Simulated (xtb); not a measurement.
**Geometry relaxation, with input and output: C$_{2}$H$_{6}$ClSi (part 3 of 3)**

Continued. System: C$_{2}$H$_{6}$ClSi, multiplicity 2, SMILES [CH2]C[SiH2]Cl. Method: GFN2-xTB (xtb 6.7.1).  The settings are looser than a standard set-up, so the numbers are not reference values.

Geometry of the input (Å):
```
C  -1.3292  0.9328  0.4035
C  -0.6356  -0.2111  -0.4094
Si 1.1955  -0.3498  -0.0023
Cl 2.0209  -1.9843  -0.9632
H  -1.1685  1.9045  -0.1377
H  -1.5405  0.7550  1.3452
H  -0.8448  -0.1458  -1.3770
H  -1.0850  -1.1936  -0.0596
H  1.3747  -0.6069  1.5368
H  1.9263  0.7602  -0.4770
```

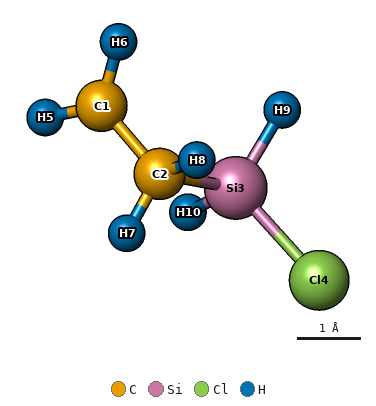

Figure 1. The geometry at step 5 of the log (ball-and-stick view, seen at a tilt; atoms are numbered from 1 in the order of the input).

## Trajectory as extended XYZ, continued
```
10
Properties=species:S:1:pos:R:3 step=4 energy=-369.49255
C    -1.2249    0.8923    0.3512
C    -0.6741   -0.2469   -0.3711
Si    1.2135   -0.3807    0.0227
Cl    1.9953   -1.9865   -0.9248
H    -1.1881    1.8766   -0.0678
H    -1.5538    0.7833    1.3659
H    -0.7979   -0.1344   -1.4529
H    -1.1514   -1.1793   -0.0658
H     1.3933   -0.5775    1.4590
H     1.9019    0.8142   -0.4572
10
Properties=species:S:1:pos:R:3 step=5 energy=-369.49316
C    -1.2259    0.8915    0.3504
C    -0.6770   -0.2485   -0.3710
Si    1.2129   -0.3841    0.0244
Cl    2.0011   -1.9850   -0.9286
H    -1.1812    1.8767   -0.0670
H    -1.5465    0.7885    1.3674
H    -0.7948   -0.1368   -1.4516
H    -1.1557   -1.1812   -0.0678
H     1.3881   -0.5739    1.4606
H     1.8929    0.8138   -0.4576
```

## Key numbers

| quantity | value |
| --- | --- |
| outcome | converged |
| electrons treated | 25 |
| total energy | −13.578623 hartree |
| dispersion energy | −0.005895 hartree |
| basis functions | 34 |
| dipole moment | 1.31 D |
| hardware | 1 thread of Intel Xeon @ 2.70GHz, 189 GiB of memory available, shared host |
| peak memory | 0.071 GiB |

## Notes

Settings noted for this run: method = gfn2-xtb; task = optimise; opt_level = loose; x = {}; partner = base. These settings are looser than, or depart from, a standard set-up, so the numbers are not reference values for this system. Also noted for this run: no spin polarisation: high-spin states lie too high.

Timing: the xtb run behind this (10 atoms in its input) needed 0.08 s of wall time on one thread of Intel Xeon at 2.7 GHz. The command was `xtb --opt loose --uhf 1 -P 1 -- input.xyz > input.out 2> xtb.err`. The machine was shared with other jobs.
